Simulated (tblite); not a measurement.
Geometry relaxation, with input and output: C5H11Al (part 1 of 2)

The run: geometry relaxation of C5H11Al, SMILES C=[CH][AlH][CH](C)C. Method and program: GFN2-xTB geometry optimisation, gas phase (tblite 0.8.0).

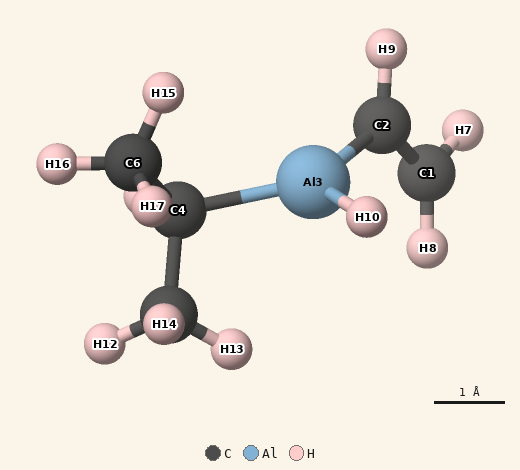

Fig. 1: The starting structure (ball-and-stick view, seen at a tilt; atoms are numbered from 1 in the order of the input). Sticks mark near contacts.

**The input**
```
{"job": {"kind": "relax", "xc": "GFN2-xTB", "basis": "xTB"}, "charge": 0, "multiplicity": 1}
C      3.291300    -0.617100     0.404000
C      2.498100     0.385600    -0.026100
Al     0.636600     0.586800     0.473700
C     -0.901400    -0.156100    -0.555800
C     -1.679600    -1.041200     0.424900
C     -1.832800     0.997800    -0.885300
H      4.322400    -0.583200     0.032800
H      2.955400    -1.399300     1.063300
H      2.939100     1.141600    -0.684300
H      0.252600     1.307100     1.858300
H     -0.617000    -0.766600    -1.413500
H     -2.241200    -1.835500    -0.101100
H     -0.988200    -1.429300     1.169300
H     -2.415500    -0.408800     0.934700
H     -1.246400     1.894100    -1.174000
H     -2.612700     0.718100    -1.597300
H     -2.367700     1.217900     0.066600
```

The first line tells a small driver script what to run in tblite; the rest is the geometry in Å.

Launched with:
```bash
OMP_NUM_THREADS=1 python <driver script> task.json out
```

**Output**
```
step      E/eV     max force
  0    -470.18800    1.552
  1    -470.27350    0.688
  2    -470.34657    0.621
  3    -470.40366    0.594
  4    -470.44564    0.571
  5    -470.47601    0.398
  6    -470.50249    0.502
  7    -470.52486    0.333
  8    -470.53891    0.304
  9    -470.54840    0.246
 10    -470.55898    0.279
 11    -470.56991    0.259
 12    -470.57947    0.295
 13    -470.58752    0.273
 14    -470.59373    0.182
 15    -470.59839    0.146
 16    -470.60269    0.210
 17    -470.60734    0.268
 18    -470.61322    0.267
 19    -470.62111    0.271
 20    -470.63120    0.321
 21    -470.64303    0.347
 22    -470.65527    0.321
 23    -470.66469    0.222
 24    -470.67076    0.210
 25    -470.67536    0.193
 26    -470.67924    0.192
 27    -470.68233    0.113
 28    -470.68434    0.075
 29    -470.68540    0.119
 30    -470.68662    0.118
 31    -470.68771    0.074
 32    -470.68875    0.060
 33    -470.68919    0.056
 34    -470.68974    0.061
 35    -470.69034    0.077
 36    -470.69142    0.095
 37    -470.69288    0.103
 38    -470.69452    0.107
 39    -470.69591    0.113
 40    -470.69722    0.100
 41    -470.69889    0.125
 42    -470.70088    0.137
 43    -470.70267    0.108
 44    -470.70395    0.075
 45    -470.70498    0.097
 46    -470.70602    0.122
 47    -470.70705    0.104
 48    -470.70750    0.092
 49    -470.70831    0.066
 50    -470.70876    0.056
 51    -470.70968    0.055
 52    -470.71008    0.059
 53    -470.71054    0.045
 54    -470.71078    0.031
 55    -470.71100    0.034
 56    -470.71117    0.029
 57    -470.71134    0.033
 58    -470.71149    0.031
 59    -470.71164    0.030
 60    -470.71182    0.037
 61    -470.71205    0.040
 62    -470.71237    0.046
 63    -470.71283    0.049
 64    -470.71343    0.063
 65    -470.71416    0.073
 66    -470.71507    0.078
 67    -470.71631    0.099
 68    -470.71659    0.150
 69    -470.71870    0.145
 70    -470.71973    0.084
 71    -470.72062    0.041
 72    -470.72104    0.046
 73    -470.72156    0.045
 74    -470.72220    0.043
 75    -470.72271    0.041
 76    -470.72299    0.035
 77    -470.72319    0.036
 78    -470.72341    0.041
 79    -470.72368    0.044
 80    -470.72397    0.041
 81    -470.72426    0.038
 82    -470.72453    0.043
 83    -470.72478    0.036
 84    -470.72498    0.025
 85    -470.72510    0.024
 86    -470.72517    0.022
 87    -470.72524    0.018
 88    -470.72532    0.017
 89    -470.72539    0.022
 90    -470.72546    0.025
 91    -470.72555    0.029
 92    -470.72573    0.033
 93    -470.72604    0.052
 94    -470.72649    0.062
 95    -470.72699    0.052
 96    -470.72743    0.044
 97    -470.72781    0.047
 98    -470.72823    0.071
 99    -470.72864    0.059
100    -470.72918    0.054
101    -470.72974    0.076
102    -470.73018    0.071
103    -470.73096    0.069
104    -470.73210    0.134
105    -470.73324    0.086
106    -470.73425    0.108
107    -470.73500    0.103
108    -470.73510    0.274
109    -470.73671    0.055
110    -470.73764    0.138
111    -470.73886    0.095
112    -470.74072    0.084
113    -470.74227    0.083
114    -470.74298    0.198
115    -470.74528    0.102
116    -470.74753    0.133
117    -470.74823    0.550
118    -470.75474    0.190
119    -470.75695    0.345
120    -470.76291    0.185
121    -470.76946    0.470
122    -470.77969    0.527
123    -470.78065    0.682
124    -470.79508    0.210
125    -470.80027    0.264
126    -470.80563    0.438
127    -470.81014    0.264
128    -470.81703    0.092
129    -470.82018    0.105
130    -470.82160    0.124
131    -470.82290    0.072
132    -470.82367    0.060
133    -470.82408    0.034
134    -470.82424    0.033
135    -470.82463    0.038
136    -470.82504    0.038
137    -470.82537    0.042
138    -470.82565    0.055
139    -470.82597    0.060
140    -470.82634    0.066
141    -470.82677    0.055
142    -470.82724    0.053
143    -470.82783    0.064
144    -470.82832    0.065
145    -470.82893    0.066
146    -470.82970    0.063
147    -470.83066    0.076
148    -470.83156    0.090
149    -470.83231    0.046
150    -470.83280    0.053
151    -470.83322    0.052
152    -470.83360    0.040
153    -470.83397    0.036
154    -470.83421    0.029
155    -470.83435    0.033
156    -470.83448    0.035
157    -470.83459    0.038
158    -470.83473    0.051
159    -470.83491    0.054
160    -470.83517    0.059
161    -470.83547    0.044
162    -470.83574    0.035
163    -470.83595    0.034
164    -470.83614    0.032
165    -470.83631    0.028
166    -470.83646    0.024
167    -470.83657    0.025
168    -470.83666    0.026
169    -470.83678    0.032
170    -470.83695    0.037
171    -470.83720    0.042
172    -470.83756    0.050
173    -470.83805    0.051
174    -470.83872    0.062
175    -470.83949    0.066
176    -470.84021    0.084
177    -470.84068    0.087
178    -470.84123    0.059
179    -470.84164    0.055
180    -470.84197    0.045
181    -470.84223    0.051
182    -470.84244    0.042
183    -470.84255    0.023
184    -470.84263    0.018
185    -470.84269    0.021
186    -470.84273    0.022
187    -470.84277    0.020
188    -470.84281    0.017
189    -470.84286    0.022
190    -470.84293    0.024
191    -470.84303    0.034
192    -470.84321    0.045
193    -470.84352    0.060
194    -470.84410    0.076
195    -470.84506    0.111
196    -470.84635    0.127
197    -470.84774    0.137
198    -470.84847    0.206
199    -470.84940    0.135
200    -470.85043    0.093
201    -470.85153    0.064
202    -470.85202    0.111
203    -470.85258    0.079
204    -470.85324    0.065
205    -470.85355    0.101
206    -470.85397    0.049
207    -470.85423    0.034
208    -470.85452    0.039
209    -470.85476    0.044
210    -470.85498    0.045
211    -470.85518    0.036
212    -470.85531    0.028
213    -470.85539    0.018
214    -470.85546    0.017
215    -470.85552    0.016
216    -470.85559    0.016
217    -470.85565    0.014
218    -470.85569    0.015
219    -470.85574    0.015
220    -470.85579    0.023
221    -470.85587    0.021
222    -470.85595    0.019
223    -470.85601    0.014
224    -470.85606    0.016
225    -470.85610    0.013
226    -470.85613    0.014
227    -470.85616    0.012
228    -470.85618    0.011
229    -470.85619    0.012
230    -470.85620    0.009
```

**Trajectory as extended XYZ (Å, eV, eV/Å), 13 of the 231 frames kept, from step=0 to step=230**
```
17
Properties=species:S:1:pos:R:3:forces:R:3 step=0 energy=-470.18800
C     3.2913   -0.6171    0.4040    0.3320   1.1910  -0.9380
C     2.4981    0.3856   -0.0261    0.1950  -0.3640   0.3550
Al    0.6366    0.5868    0.4737   -0.3640   0.2470   0.7760
C    -0.9014   -0.1561   -0.5558    0.2500   0.0390   0.5970
C    -1.6796   -1.0412    0.4249   -0.4810  -0.4150  -0.0880
C    -1.8328    0.9978   -0.8853   -0.3740   0.6680   0.2250
H     4.3224   -0.5832    0.0328   -0.1920  -0.6090   0.4910
H     2.9554   -1.3993    1.0633    0.1380   0.0220  -0.0740
H     2.9391    1.1416   -0.6843    0.2800  -0.2100  -0.0030
H     0.2526    1.3071    1.8583    0.0720  -0.2220  -0.4810
H    -0.6170   -0.7666   -1.4135   -0.1260   0.0740  -0.4230
H    -2.2412   -1.8355   -0.1011    0.3550   0.1660   0.4440
H    -0.9882   -1.4293    1.1693   -0.2380  -0.5270   0.1040
H    -2.4155   -0.4088    0.9347    0.2010  -0.4720   0.1990
H    -1.2464    1.8941   -1.1740   -0.6610  -0.3560  -0.2470
H    -2.6127    0.7181   -1.5973    0.2230   0.2910  -0.2220
H    -2.3677    1.2179    0.0666    0.3900   0.4770  -0.7150
17
Properties=species:S:1:pos:R:3:forces:R:3 step=19 energy=-470.62111
C     3.3442   -0.5711    0.3791   -0.0240  -0.0320   0.0670
C     2.5627    0.4447   -0.0053   -0.0950  -0.0180  -0.0330
Al    0.6479    0.6150    0.5523    0.1910   0.0650   0.1240
C    -0.9789   -0.0861   -0.4120    0.2660   0.0270  -0.0450
C    -1.7336   -1.1155    0.4586    0.0770   0.0850  -0.1300
C    -1.9017    1.0448   -0.9112    0.1430  -0.1850  -0.0260
H     4.3689   -0.6877    0.0528    0.0860   0.0390  -0.0240
H     3.0074   -1.3429    1.0583   -0.0900   0.0250  -0.0210
H     3.0577    1.1513   -0.6852   -0.1180  -0.0150   0.0300
H     0.3238    1.3073    1.9020    0.0520   0.0090   0.0060
H    -0.6235   -0.6327   -1.3132   -0.0560   0.0740   0.0750
H    -2.3034   -1.7978   -0.1667   -0.1320  -0.0940   0.0260
H    -1.0143   -1.6908    1.0502   -0.1590  -0.0480  -0.0490
H    -2.4217   -0.6215    1.1409    0.0750   0.0250   0.0470
H    -1.2982    1.7810   -1.4428   -0.0680   0.0560  -0.0950
H    -2.6618    0.6629   -1.5911   -0.1230   0.0250   0.0470
H    -2.3824    1.5512   -0.0765   -0.0250  -0.0380   0.0000
17
Properties=species:S:1:pos:R:3:forces:R:3 step=38 energy=-470.69452
C     3.3332   -0.5579    0.3945   -0.0020  -0.0100  -0.0110
C     2.5310    0.4369    0.0002    0.0230   0.0220   0.0190
Al    0.6645    0.6418    0.6346   -0.0240  -0.0320  -0.0390
C    -0.9266   -0.0664   -0.3850    0.0680   0.0030  -0.0160
C    -1.7372   -1.0995    0.4208    0.0450   0.0490  -0.0360
C    -1.8887    1.0031   -0.9277    0.0040  -0.0260   0.0270
H     4.3618   -0.6616    0.0701    0.0020   0.0030  -0.0170
H     2.9872   -1.3289    1.0679    0.0050  -0.0120   0.0400
H     2.9922    1.1519   -0.6890    0.0210   0.0170  -0.0140
H     0.4004    1.3395    1.9864   -0.0160   0.0330   0.0600
H    -0.5152   -0.5893   -1.2702    0.0120  -0.0840  -0.0050
H    -2.4725   -1.5870   -0.2218   -0.0500  -0.0050   0.0950
H    -1.0869   -1.8639    0.8495    0.0000  -0.0080  -0.0430
H    -2.2578   -0.6048    1.2407   -0.0100  -0.0530  -0.0190
H    -1.3728    1.6776   -1.6113   -0.0180   0.0120   0.0190
H    -2.7148    0.5312   -1.4597   -0.0530   0.0350  -0.0530
H    -2.3048    1.5892   -0.1099   -0.0070   0.0550  -0.0050
17
Properties=species:S:1:pos:R:3:forces:R:3 step=58 energy=-470.71149
C     3.3282   -0.5432    0.4154    0.0050   0.0100   0.0100
C     2.5259    0.4616    0.0468    0.0000   0.0020  -0.0120
Al    0.6363    0.6275    0.6221    0.0100  -0.0040   0.0070
C    -0.9140   -0.1045   -0.4413   -0.0170   0.0160  -0.0200
C    -1.7084   -1.0965    0.4289   -0.0060   0.0130  -0.0040
C    -1.8623    0.9988   -0.9454   -0.0150   0.0160  -0.0030
H     4.3355   -0.6689    0.0359    0.0110   0.0070   0.0250
H     3.0114   -1.2880    1.1327    0.0040  -0.0050  -0.0130
H     2.9630    1.1552   -0.6803    0.0130  -0.0040  -0.0080
H     0.2571    1.3156    1.9597   -0.0040  -0.0120  -0.0070
H    -0.5592   -0.6562   -1.3302   -0.0050  -0.0120   0.0010
H    -2.5932   -1.4611   -0.0950   -0.0050  -0.0180  -0.0050
H    -1.0874   -1.9520    0.6998   -0.0150   0.0090  -0.0040
H    -2.0386   -0.6130    1.3496    0.0110  -0.0010   0.0110
H    -1.3408    1.6790   -1.6201    0.0030  -0.0150   0.0010
H    -2.7144    0.5734   -1.4791    0.0010  -0.0030   0.0110
H    -2.2462    1.5841   -0.1093    0.0090  -0.0010   0.0120
17
Properties=species:S:1:pos:R:3:forces:R:3 step=77 energy=-470.72319
C     3.3854   -0.4773    0.4940    0.0050  -0.0060   0.0020
C     2.5601    0.4411   -0.0206   -0.0040   0.0230   0.0190
Al    0.6422    0.5048    0.4748    0.0130   0.0080   0.0130
C    -0.9664   -0.1633   -0.5394    0.0040   0.0120   0.0010
C    -1.7281   -1.0876    0.4300    0.0090   0.0050   0.0030
C    -1.8754    1.0135   -0.9407   -0.0050   0.0060   0.0010
H     4.4489   -0.5048    0.2913    0.0280  -0.0060  -0.0220
H     3.0259   -1.2582    1.1506   -0.0010   0.0130   0.0170
H     3.0360    1.1780   -0.6761    0.0140  -0.0120  -0.0080
H     0.2569    1.1168    1.8483   -0.0090  -0.0130   0.0000
H    -0.7433   -0.7391   -1.4519   -0.0300   0.0030  -0.0040
H    -2.7119   -1.3549    0.0426   -0.0100  -0.0020  -0.0130
H    -1.1633   -2.0047    0.6047   -0.0090  -0.0020  -0.0030
H    -1.8665   -0.5914    1.3943   -0.0110   0.0100  -0.0130
H    -1.3787    1.6523   -1.6722   -0.0070  -0.0120   0.0000
H    -2.8146    0.6632   -1.3719   -0.0060  -0.0200  -0.0040
H    -2.1142    1.6237   -0.0677    0.0200  -0.0070   0.0120
```

Time and hardware: the GFN2-xTB geometry optimisation behind this (17 atoms in its input) needed 5.5 s (wall time) on one thread of Intel Xeon at 2.5 GHz, with a peak memory of 0.18 GiB. The host was shared with other jobs.
